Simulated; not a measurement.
# AlPd2: a trial structure relaxed, part 2 of 3

Where does AlPd2 go from the start given, cadmium chloride type (R-3m, No. 166)?

DFT PBE, scalar-relativistic, plane waves, PAW. Earlier steps stand in the parts before.

### 3 A loose first relaxation

The input, input.yaml:

```yaml
crystal:
  lattice:
    - [1.6127154604, 0.9311017052, 4.8708132438]
    - [-1.6127154604, 0.9311017052, 4.8708132438]
    - [0.0, -1.8622034104, 4.8708132438]
  atoms:
    - { symbol: Al, position: [0.0, 0.0, 0.0] }
    - { symbol: Pd, position: [0.75, 0.75, 0.75] }
    - { symbol: Pd, position: [0.25, 0.25, 0.25] }
basis:
  ecutwfc: 420
kpoints:
  mp_grid: { grid: [6, 6, 6] }
hamiltonian:
  xc: pbe
scf:
  occupations: { method: gaussian, width: 0.1 }
  lower_state_search: "off"
output:
  forces: true
  stress: true
  eigenvalues: true
relax:
  adjacent_minimum: "off"
  f_tol: 0.04
  max_steps: 70
  cell: { stress_tol: 0.4 }
```

Command:

```sh
$ dft run input.yaml --threads 1 --pin off --max-ram 2560MiB --backend cpu --events-out ev --progress --plain --runs-dir out
```

Standard output:

```text
Warning: RAYON_NUM_THREADS=1 ignored (pool sized by the plan → 1); use --threads N
basis.fft_grid_basis auto: the FFT boxes are laid along the combinations [[1, 0, -1], [0, 1, -1], [0, 0, 1]] of the cell's own vectors, 3.225, 3.225 and 5.215 Å long. The dense box has 24×24×36 points. Along the cell's own vectors, as sized, it would have 36×36×36, 2.25 times as many. Of the 12 symmetry operations that the crystal satisfies within crystal.symmetry.tolerance (time reversal apart; of a slab, those that keep its plane) the dense box along the cell's own vectors carries 12, and the one as laid loses 8 of those. basis.fft_grid_basis: typed keeps the cell's own vectors: state it where this run's energies or levels are differenced outside the engine with another run's, or held beside a run that keeps those vectors.
Engine: dft, aarch64-unknown-linux-gnu
Pseudopotentials: kind: paw
Pseudopotential: Al, paw, valence charge 3, recommended cutoff 420 eV (normal), Al.paw
Pseudopotential: Pd, paw, valence charge 18, recommended cutoff 420 eV (normal), Pd.paw
Functional definition: PBE
  parameter kappa = 0.804
  parameter beta = 0.06672455060314922
  exchange = pbe_x(kappa = kappa, mu = beta*pi^2/3)
  correlation = pbe_c(beta = beta)
Crystal: 3 atoms, lattice volume = 43.884 Å³
Basis set: ecut = 420 eV, 881 PW (Γ), FFT grids on a1−a3, a2−a3, a3, exchange–correlation on 48×48×72 points (8 copies of the dense FFT grid, shifted against one another)
Bands: 24, of which v1, the nominal top of the filled ones, is band 20 counted from 1 (19 counted from 0)
Symmetry: 12 space group operations
Space group: R-3m (ITA 166), of the structure as read, at distance tolerance 3.5e-5 Å
k-points: 32 of 216
Non-local potential: Al, projectors of the file, l = 0: 2, l = 1: 2, l = 2: 1
Non-local potential: Pd, projectors of the file, l = 0: 2, l = 1: 2, l = 2: 2, l = 3: 1
PAW form: soft (Blöchl's): semilocal exchange-correlation on the pseudo side does not see the compensation charge
PAW one-centre angular grid: Al, 110 points (default); XC on 64 Gauss nodes
PAW one-centre angular grid: Pd, 590 points (default); XC on 64 Gauss nodes
Initial density: superposition of atomic densities (neutral atoms: chi_scale 0, normalization atom), corrected by the library's trained network
Initial wavefunctions: pseudopotential atomic-orbital guess
Functional: x = pbe(κ = 0.804, μ = 0.2195149727645171), c = pbe(β = 0.06672455060314922)
SCF iter   1: F=—  HF=-14483.051353 eV  |F-HF|=—  |Δ(HF+E_count)|=         —  Δρ=4.35e-3  dr2=6.85e-3  ethr=1.77e-3  ⟨swp⟩=5.1  Hψ=3429  notcnv=0
preconditioner: auto → none  [insulator: Δε(μ)=0.132 eV  Ē_g=8.970 eV  σ=0.100 eV  W_gap=0.64  n_scr=16 (ndim 8)  ℏωp=26.9 eV  f_vac=0.000  D(μ)=0.78/eV (n_scr^D=2)  ε∞_Penn≈10.0]
SCF iter   2: F=—  HF=-14483.050419 eV  |F-HF|=—  |Δ(HF+E_count)|=   9.34e-4  Δρ=1.54e-3  dr2=3.09e-4  ethr=1.76e-5  ⟨swp⟩=2.6  Hψ=1371  notcnv=0
SCF iter   3: F=—  HF=-14483.050502 eV  |F-HF|=—  |Δ(HF+E_count)|=   8.25e-5  Δρ=5.90e-4  dr2=6.84e-5  ethr=7.93e-7  ⟨swp⟩=2.3  Hψ=1194  notcnv=0
SCF iter   4: F=—  HF=-14483.050550 eV  |F-HF|=—  |Δ(HF+E_count)|=   4.78e-5  Δρ=1.61e-4  dr2=2.56e-5  ethr=1.75e-7  ⟨swp⟩=2.0  Hψ=1126  notcnv=0
SCF iter   5: F=—  HF=-14483.050544 eV  |F-HF|=—  |Δ(HF+E_count)|=   5.53e-6  Δρ=3.35e-5  dr2=1.85e-7  ethr=6.55e-8  ⟨swp⟩=2.0  Hψ=1112  notcnv=0
SCF iter   6: F=-14483.050544 eV  HF=-14483.050544 eV  |F-HF|=4.19e-9  |Δ(HF+E_count)|=   1.18e-7  Δρ=4.77e-6  dr2=7.03e-9  ethr=2.56e-10  ⟨swp⟩=5.5  Hψ=3131  notcnv=0
SCF 1 converged in 6 iterations: F = -14483.050544 eV  dr2 = 7.03e-9
relax step   1: F+E_penalty+E_count = -14483.05054445 eV  Δ(F+E_penalty+E_count) = +0.000e0 eV  max|allowed force component| = 4.164e0 eV/Å  Δτ_max = 0.0000 Å  P = +34.863 GPa  Ω = 43.884 Å³  (6 SCF iters, dr2 threshold 1.00e-7 eV, accepted)
Crystal: 3 atoms, lattice volume = 45.133 Å³
Basis set: ecut = 420 eV, 897 PW (Γ), FFT grids on a1−a3, a2−a3, a3, exchange–correlation on 48×48×72 points (8 copies of the dense FFT grid, shifted against one another)
Initial density: handed on by an earlier stage of this run
Initial wavefunctions: those handed on with the density
iter 1 solved again at ethr=4.35e-4 eV; its pass at ethr=3.10e-3 eV (dr2=1.70e-1 eV) is discarded
SCF iter   1: F=—  HF=-14484.252712 eV  |F-HF|=—  |Δ(HF+E_count)|=         —  Δρ=2.59e-2  dr2=1.70e-1  ethr=4.35e-4  ⟨swp⟩=1.0  Hψ=4545  notcnv=0
preconditioner: auto → Kerker (q_TF=auto, 2.663 Å⁻¹)  [metal: Δε(μ)=0.065 eV  Ē_g=8.446 eV  σ=0.100 eV  W_gap=0.34  n_scr=14 (ndim 8)  ℏωp=26.5 eV  f_vac=0.000  D(μ)=1.30/eV (n_scr^D=8)]
SCF iter   2: F=—  HF=-14484.215676 eV  |F-HF|=—  |Δ(HF+E_count)|=   3.70e-2  Δρ=1.47e-2  dr2=5.35e-2  ethr=4.35e-4  ⟨swp⟩=2.0  Hψ=893  notcnv=0
SCF iter   3: F=—  HF=-14484.202700 eV  |F-HF|=—  |Δ(HF+E_count)|=   1.30e-2  Δρ=3.25e-3  dr2=5.10e-3  ethr=1.37e-4  ⟨swp⟩=2.1  Hψ=1246  notcnv=0
SCF iter   4: F=—  HF=-14484.201700 eV  |F-HF|=—  |Δ(HF+E_count)|=   1.00e-3  Δρ=9.15e-4  dr2=5.62e-4  ethr=1.31e-5  ⟨swp⟩=2.1  Hψ=1121  notcnv=0
SCF iter   5: F=—  HF=-14484.201561 eV  |F-HF|=—  |Δ(HF+E_count)|=   1.38e-4  Δρ=2.42e-4  dr2=2.89e-5  ethr=1.44e-6  ⟨swp⟩=2.3  Hψ=1094  notcnv=0
SCF iter   6: F=—  HF=-14484.201545 eV  |F-HF|=—  |Δ(HF+E_count)|=   1.62e-5  Δρ=7.44e-5  dr2=3.20e-6  ethr=7.42e-8  ⟨swp⟩=2.4  Hψ=1055  notcnv=0
SCF iter   7: F=-14484.201544 eV  HF=-14484.201544 eV  |F-HF|=2.08e-9  |Δ(HF+E_count)|=   1.06e-6  Δρ=2.09e-5  dr2=1.49e-7  ethr=7.69e-10  ⟨swp⟩=3.2  Hψ=3023  notcnv=0
SCF 2 converged in 7 iterations: F = -14484.201544 eV  dr2 = 1.49e-7
relax step   2: F+E_penalty+E_count = -14484.20154422 eV  Δ(F+E_penalty+E_count) = -1.151e0 eV  max|allowed force component| = 8.873e-1 eV/Å  Δτ_max = 0.1770 Å  P = +16.524 GPa  Ω = 45.133 Å³  energy of the carried Pulay correction = -5.773e-4 eV  (7 SCF iters, dr2 threshold 3.00e-7 eV, accepted)
Crystal: 3 atoms, lattice volume = 49.687 Å³
Basis set: ecut = 420 eV, 981 PW (Γ), FFT grids on a1−a3, a2−a3, a3, exchange–correlation on 48×48×72 points (8 copies of the dense FFT grid, shifted against one another)
iter 1 solved again at ethr=4.32e-4 eV; its pass at ethr=3.10e-3 eV (dr2=1.69e-1 eV) is discarded
SCF iter   1: F=—  HF=-14484.488765 eV  |F-HF|=—  |Δ(HF+E_count)|=         —  Δρ=1.27e-2  dr2=1.70e-1  ethr=4.32e-4  ⟨swp⟩=1.0  Hψ=3930  notcnv=0
preconditioner: auto → Kerker (q_TF=auto, 2.620 Å⁻¹)  [metal: Δε(μ)=0.113 eV  Ē_g=7.759 eV  σ=0.100 eV  W_gap=0.47  n_scr=14 (ndim 8)  ℏωp=25.3 eV  f_vac=0.000  D(μ)=1.19/eV (n_scr^D=2)]
SCF iter   2: F=—  HF=-14484.457167 eV  |F-HF|=—  |Δ(HF+E_count)|=   3.16e-2  Δρ=6.12e-3  dr2=3.25e-2  ethr=4.32e-4  ⟨swp⟩=2.8  Hψ=1231  notcnv=0
preconditioner: auto → none  [insulator: Δε(μ)=0.127 eV  Ē_g=7.691 eV  σ=0.100 eV  W_gap=0.53  n_scr=14 (ndim 8)  ℏωp=25.3 eV  f_vac=0.000  D(μ)=1.18/eV (n_scr^D=2)  ε∞_Penn≈11.8]
SCF iter   3: F=—  HF=-14484.451887 eV  |F-HF|=—  |Δ(HF+E_count)|=   5.28e-3  Δρ=2.92e-3  dr2=9.28e-3  ethr=8.34e-5  ⟨swp⟩=2.0  Hψ=1383  notcnv=0  defer=3
SCF iter   4: F=—  HF=-14484.449490 eV  |F-HF|=—  |Δ(HF+E_count)|=   2.40e-3  Δρ=9.64e-4  dr2=4.58e-4  ethr=2.38e-5  ⟨swp⟩=2.0  Hψ=1184  notcnv=0  defer=3
SCF iter   5: F=—  HF=-14484.449509 eV  |F-HF|=—  |Δ(HF+E_count)|=   1.94e-5  Δρ=1.76e-4  dr2=6.91e-6  ethr=1.17e-6  ⟨swp⟩=2.8  Hψ=1393  notcnv=0  defer=3
SCF iter   6: F=—  HF=-14484.449487 eV  |F-HF|=—  |Δ(HF+E_count)|=   2.21e-5  Δρ=3.20e-5  dr2=3.83e-7  ethr=1.77e-8  ⟨swp⟩=2.8  Hψ=1359  notcnv=0  defer=3
SCF iter   7: F=-14484.449487 eV  HF=-14484.449487 eV  |F-HF|=2.62e-9  |Δ(HF+E_count)|=   8.03e-8  Δρ=3.65e-6  dr2=2.56e-9  ethr=7.69e-10  ⟨swp⟩=5.3  Hψ=2846  notcnv=0
SCF 3 converged in 7 iterations: F = -14484.449487 eV  dr2 = 2.56e-9
relax step   3: F+E_penalty+E_count = -14484.44948745 eV  Δ(F+E_penalty+E_count) = -2.479e-1 eV  max|allowed force component| = 4.989e-1 eV/Å  Δτ_max = 0.0125 Å  P = +1.688 GPa  Ω = 49.687 Å³  energy of the carried Pulay correction = -2.552e-3 eV  (7 SCF iters, dr2 threshold 3.00e-7 eV, accepted)
[... from here on, the SCF cycles and remarks between the steps are left out ...]
relax step   4: F+E_penalty+E_count = -14484.58157852 eV  Δ(F+E_penalty+E_count) = -1.321e-1 eV  max|allowed force component| = 1.055e-2 eV/Å  Δτ_max = 0.0225 Å  P = -2.040 GPa  Ω = 50.724 Å³  energy of the carried Pulay correction = -2.976e-3 eV  (6 SCF iters, dr2 threshold 3.00e-7 eV, accepted)
relax step   5: F+E_penalty+E_count = -14484.70076204 eV  Δ(F+E_penalty+E_count) = -1.192e-1 eV  max|allowed force component| = 2.099e-1 eV/Å  Δτ_max = 0.0042 Å  P = -1.866 GPa  Ω = 50.092 Å³  energy of the carried Pulay correction = -2.719e-3 eV  (6 SCF iters, dr2 threshold 3.00e-7 eV, accepted)
relax step   6: F+E_penalty+E_count = -14484.80681047 eV  Δ(F+E_penalty+E_count) = -1.060e-1 eV  max|allowed force component| = 4.033e-1 eV/Å  Δτ_max = 0.0052 Å  P = -2.105 GPa  Ω = 49.398 Å³  energy of the carried Pulay correction = -2.433e-3 eV  (6 SCF iters, dr2 threshold 3.00e-7 eV, accepted)
relax step   7: F+E_penalty+E_count = -14484.87397094 eV  Δ(F+E_penalty+E_count) = -6.716e-2 eV  max|allowed force component| = 4.626e-1 eV/Å  Δτ_max = 0.0282 Å  P = -0.813 GPa  Ω = 48.132 Å³  energy of the carried Pulay correction = -1.900e-3 eV  (6 SCF iters, dr2 threshold 3.00e-7 eV, accepted)
relax step   8: F+E_penalty+E_count = -14484.89404337 eV  Δ(F+E_penalty+E_count) = -2.007e-2 eV  max|allowed force component| = 1.812e-1 eV/Å  Δτ_max = 0.0785 Å  P = +0.400 GPa  Ω = 47.640 Å³  energy of the carried Pulay correction = -1.689e-3 eV  (6 SCF iters, dr2 threshold 3.00e-7 eV, accepted)
relax step   9: F+E_penalty+E_count = -14484.89695229 eV  Δ(F+E_penalty+E_count) = -2.909e-3 eV  max|allowed force component| = 3.377e-3 eV/Å  Δτ_max = 0.0155 Å  P = -0.417 GPa  Ω = 47.724 Å³  energy of the carried Pulay correction = -1.725e-3 eV  (6 SCF iters, dr2 threshold 3.00e-7 eV, accepted)
relax step  10: F+E_penalty+E_count = -14484.89714429 eV  Δ(F+E_penalty+E_count) = -1.920e-4 eV  max|allowed force component| = 1.139e-3 eV/Å  Δτ_max = 0.0015 Å  P = +0.020 GPa  Ω = 47.636 Å³  energy of the carried Pulay correction = -1.687e-3 eV  (6 SCF iters, dr2 threshold 3.00e-7 eV, accepted)
relax step  11: F+E_penalty+E_count = -14485.07857002 eV  Δ(F+E_penalty+E_count) = -1.814e-1 eV  max|allowed force component| = 1.027e-2 eV/Å  Δτ_max = 0.0000 Å  P = +5.681 GPa  Ω = 47.636 Å³  stress off target by 8.40e0 GPa  SCF on the basis re-selected at this cell (its energy is not comparable with the rows above)  (7 SCF iters)
relax step  12: F+E_penalty+E_count = -14485.17826692 eV  Δ(F+E_penalty+E_count) = -9.970e-2 eV  max|allowed force component| = 9.043e-4 eV/Å  Δτ_max = 0.0362 Å  P = +3.124 GPa  Ω = 48.367 Å³  energy of the carried Pulay correction = -3.647e-4 eV  (7 SCF iters, dr2 threshold 3.00e-7 eV, accepted)
relax step  13: F+E_penalty+E_count = -14485.20734343 eV  Δ(F+E_penalty+E_count) = -2.908e-2 eV  max|allowed force component| = 6.771e-3 eV/Å  Δτ_max = 0.0464 Å  P = -0.844 GPa  Ω = 49.808 Å³  energy of the carried Pulay correction = -1.206e-3 eV  (6 SCF iters, dr2 threshold 3.00e-7 eV, accepted)
relax step  14: F+E_penalty+E_count = -14485.20919128 eV  Δ(F+E_penalty+E_count) = -1.848e-3 eV  max|allowed force component| = 3.022e-3 eV/Å  Δτ_max = 0.0074 Å  P = -0.060 GPa  Ω = 49.500 Å³  energy of the carried Pulay correction = -1.010e-3 eV  (6 SCF iters, dr2 threshold 3.00e-7 eV, accepted)
Basis set: ecut = 420 eV, 947 PW (Γ), FFT grids on a1−a3, a2−a3, a3, exchange–correlation on 60×60×60 points (8 copies of the dense FFT grid, shifted against one another)
iter 1 solved again at ethr=1.79e-8 eV; its pass at ethr=3.10e-3 eV (dr2=6.99e-6 eV) is discarded
SCF iter   1: F=—  HF=-14485.210322 eV  |F-HF|=—  |Δ(HF+E_count)|=         —  Δρ=3.67e-4  dr2=3.09e-6  ethr=1.79e-8  ⟨swp⟩=3.5  Hψ=5448  notcnv=0
preconditioner: auto → none  [insulator: Δε(μ)=0.137 eV  Ē_g=7.935 eV  σ=0.100 eV  W_gap=0.60  n_scr=14 (ndim 8)  ℏωp=25.3 eV  f_vac=0.008  D(μ)=1.46/eV (n_scr^D=14)  ε∞_Penn≈11.2]
SCF iter   2: F=—  HF=-14485.210542 eV  |F-HF|=—  |Δ(HF+E_count)|=   2.20e-4  Δρ=1.80e-4  dr2=6.59e-7  ethr=7.93e-9  ⟨swp⟩=2.5  Hψ=1224  notcnv=0
SCF iter   3: F=—  HF=-14485.210616 eV  |F-HF|=—  |Δ(HF+E_count)|=   7.41e-5  Δρ=2.30e-5  dr2=4.27e-8  ethr=1.69e-9  ⟨swp⟩=2.0  Hψ=1104  notcnv=0
iter 4 did not close the SCF: its close was put off for the readings that it lacked (scf_convergence_deferred on its scf_iter line)
SCF iter   4: F=-14485.210617 eV  HF=-14485.210617 eV  |F-HF|=4.07e-8  |Δ(HF+E_count)|=   1.00e-6  Δρ=4.38e-6  dr2=7.11e-10  ethr=1.09e-10  ⟨swp⟩=2.1  Hψ=1136  notcnv=0
iter 5 did not close the SCF: its close was put off for the readings that it lacked (scf_convergence_deferred on its scf_iter line)
SCF iter   5: F=-14485.210617 eV  HF=-14485.210617 eV  |F-HF|=6.18e-11  |Δ(HF+E_count)|=   4.08e-8  Δρ=3.78e-7  dr2=5.03e-11  ethr=1.82e-12  ⟨swp⟩=2.1  Hψ=1198  notcnv=0
SCF iter   6: F=-14485.210617 eV  HF=-14485.210617 eV  |F-HF|=5.46e-12  |Δ(HF+E_count)|=  8.37e-11  Δρ=1.31e-7  dr2=8.85e-12  ethr=1.00e-12  ⟨swp⟩=2.1  Hψ=2128  notcnv=0
SCF 15 converged in 6 iterations: F = -14485.210617 eV  dr2 = 8.85e-12
relax step  15: F+E_penalty+E_count = -14485.21061747 eV  Δ(F+E_penalty+E_count) = -1.426e-3 eV  max|allowed force component| = 3.290e-3 eV/Å  Δτ_max = 0.0000 Å  P = -0.043 GPa  Ω = 49.500 Å³  stress off target by 1.19e-1 GPa  SCF on the basis re-selected at this cell (its energy is not comparable with the rows above)  (6 SCF iters)
basis re-selected at this cell: Δ(F+E_penalty+E_count) = -1.426e-3 eV, ΔP = +0.017 GPa vs the last step (what re-selecting the basis moved, of the pressure what is left beyond the Pulay correction that the steps carried, after the strain that the cell walked since its last selection, with what the two solves' SCF thresholds leave and, on support functions, any second-order correction that the steps lacked; it is no measure of the basis error at this ecutwfc). The dense FFT grid was sized anew with the basis: this SCF ran on 30×30×30 points, the steps before it on 27×27×30, so part of this shift can come from that change (see relax.cell in the input reference). This SCF's stress stands 1.19e-1 GPa from its target on what of the cell is left free (relax.cell.stress_tol is 4.00e-1 GPa) and its largest allowed force component is 3.29e-3 eV/Å (relax.f_tol is 4.00e-2 eV/Å): within both
SCF converged after 6 iterations
Free energy (F): -14485.210617 eV
Harris-Foulkes:  -14485.210617 eV  (|F-HF|=5.46e-12)
Internal energy: -14485.203300 eV  (E = F + TS)
E sigma→0 (E₀):  -14485.206959 eV
Entropy (-TS):   -0.007317 eV (-2.439 meV/atom)
Fermi energy:    13.887219 eV
--- Per-component energies (eV) ---
  E_band       = -469.285574
  E_kinetic    = 1053.856873
  E_local      = -4808.134116  (includes V_loc(G=0)·N_el)
  E_nonlocal   = 443.825483
  E_hartree    = 1979.573650
  E_xc         = -378.221634
  E_vxc        = -453.604007  (∫ρ·V_xc dr)
  E_paw        = -7968.753446  (= ΣΔE_a)
  E_vpaw       = -664.377420  (= ΣTr[D̂ρ^β])
  E_aug_tail   = 0.000392  (compensation charges beyond the density's cutoff)
  E_ewald      = -4807.350502
  E_smearing   = -0.007317  (= −TS)
  E_closure    = 0.000000  (closes the sum)
  Σ components = -14485.210617   (vs F -14485.210617, Δ=0.00e0)
--- Forces (eV/Å), atoms counted from 1 ---
  atom   1  Al    -0.00000000     0.00000000     0.00000000
  atom   2  Pd     0.00000000    -0.00000000    -0.00329011
  atom   3  Pd    -0.00000000     0.00000000     0.00329011
  max |Σ_I F_I| component: 5.78e-19 eV/Å
--- Stress (GPa, compression-positive) ---
       -0.118812       0.000000      -0.000000
        0.000000      -0.118812       0.000000
       -0.000000       0.000000       0.109776
  P = ⅓ Tr σ = -0.0426 GPa (-0.426 kbar)
--- Band table (eV; the first three rows and the last of 32) ---
  k-point 0: bands = ["-70.4786", "-70.4536", "-36.2621", "-36.2621", "-36.2468", "-36.1673", "-36.1673", "-36.1460", "5.6524", "9.2723", "9.3365", "9.3365", "9.5455", "9.5455", "12.2846", "12.2846", "12.3646", "13.2949", "13.2949", "19.1073", "19.5833", "19.5833", "20.7243", "21.1256"]
  k-point 1: bands = ["-70.4769", "-70.4553", "-36.2564", "-36.2560", "-36.2403", "-36.1743", "-36.1737", "-36.1529", "6.0202", "9.3424", "9.4410", "9.4726", "9.7276", "9.7582", "12.1054", "12.1334", "12.2115", "12.8697", "12.9023", "17.0749", "19.2065", "19.5092", "20.6970", "21.3603"]
  k-point 2: bands = ["-70.4723", "-70.4598", "-36.2404", "-36.2392", "-36.2225", "-36.1928", "-36.1912", "-36.1716", "6.9503", "9.4856", "9.8557", "9.8615", "10.2489", "10.3213", "11.6797", "11.7032", "11.7929", "11.9914", "12.0774", "13.9608", "19.2101", "19.4003", "20.7064", "21.3268"]
  k-point 31: bands = ["-70.4671", "-70.4650", "-36.2192", "-36.2192", "-36.2113", "-36.2113", "-36.1996", "-36.1981", "7.5365", "9.6414", "10.2284", "10.2284", "10.8845", "10.8845", "11.2295", "11.2295", "11.3602", "11.3602", "11.7613", "12.0398", "19.4232", "19.4232", "20.9646", "21.3525"]
--- Relaxed structure (13 steps of the walk, 13 accepted, 2 SCFs on fresh bases) ---
  F+E_penalty+E_count = -14485.21061747 eV   max|allowed force component| = 3.290e-3 eV/Å   (the final SCF, on the basis selected at the relaxed cell)
  cell:  # Å, volume = 49.4998 Å³
    - [2.0438533709905635, 1.1800192939255254, 3.4206886011121393]
    - [-2.0438533709905635, 1.1800192939255254, 3.4206886011121393]
    - [1.58664876353181e-33, -2.360038587851051, 3.4206886011121393]
  atoms:
    - { symbol: Al, position: [3.1657473729941566e-19, 3.1657473729941527e-19, 3.1657473729941214e-19] }
    - { symbol: Pd, position: [0.7514440878558551, 0.7514440878558551, 0.7514440878558551] }
    - { symbol: Pd, position: [0.24855591214414438, 0.24855591214414438, 0.24855591214414438] }
```

Run time: 26 s. Hardware: 1 thread of Arm Neoverse V2, shared host; peak memory 0.33 GiB.

Relaxation path:

| step | energy from step 1 (eV/cell) | largest force component (eV/Å) | pressure (GPa) | volume (Å³) |
| --- | --- | --- | --- | --- |
| 1 | 0.0000 | 4.1644 | 34.86 | 43.88 |
| 2 | -1.1510 | 0.8873 | 16.52 | 45.13 |
| 3 | -1.3989 | 0.4989 | 1.69 | 49.69 |
| 4 | -1.5310 | 0.0105 | -2.04 | 50.72 |
| 5 | -1.6502 | 0.2099 | -1.87 | 50.09 |
| 6 | -1.7563 | 0.4033 | -2.10 | 49.40 |
| 7 | -1.8234 | 0.4626 | -0.81 | 48.13 |
| 8 | -1.8435 | 0.1812 | 0.40 | 47.64 |
| 9 | -1.8464 | 0.0034 | -0.42 | 47.72 |
| 10 | -1.8466 | 0.0011 | 0.02 | 47.64 |
| 11 | -2.0280 | 0.0103 | 5.68 | 47.64 |
| 12 | -2.1277 | 0.0009 | 3.12 | 48.37 |
| 13 | -2.1568 | 0.0068 | -0.84 | 49.81 |
| 14 | -2.1586 | 0.0030 | -0.06 | 49.50 |
| 15 | -2.1601 | 0.0033 | -0.04 | 49.50 |

Step 1 is the start. Steps 11, 15 each repeat the geometry before them on a plane-wave basis chosen anew, so the energy can jump there without any move.

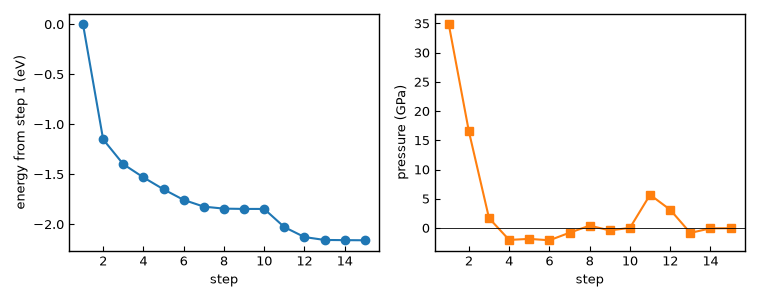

Energy and pressure along the relaxation.

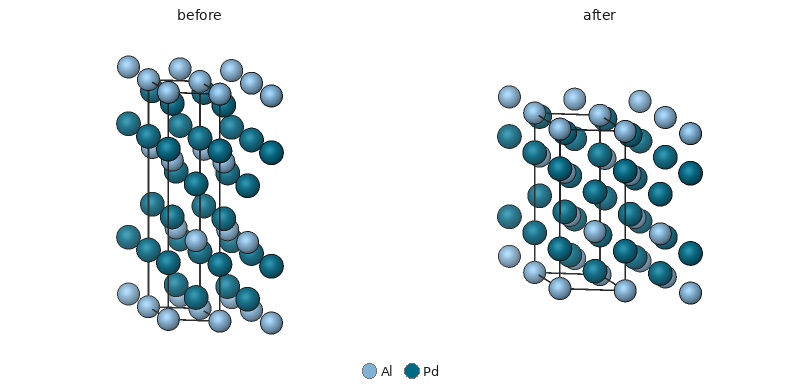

The structure before (left) and after (right) the relaxation, drawn at the same scale.

Lengths and angles in the start's conventional setting:

|  | before | after | change |
| --- | --- | --- | --- |
| a (Å) | 3.225 | 4.088 | +26.7 % |
| b (Å) | 3.225 | 4.088 | +26.7 % |
| c (Å) | 14.612 | 10.262 | -29.8 % |
| volume (Å³/atom) | 14.63 | 16.50 | +12.8 % |
| shortest distance (Å) | 2.225 | 2.515 | +13.0 % |
| space group (0.01 Å) | R-3m | R-3m | same |

Forces and stress were held to the start's 12 operations: a distortion of lower symmetry was not tested.

[end of part 2 of 3]
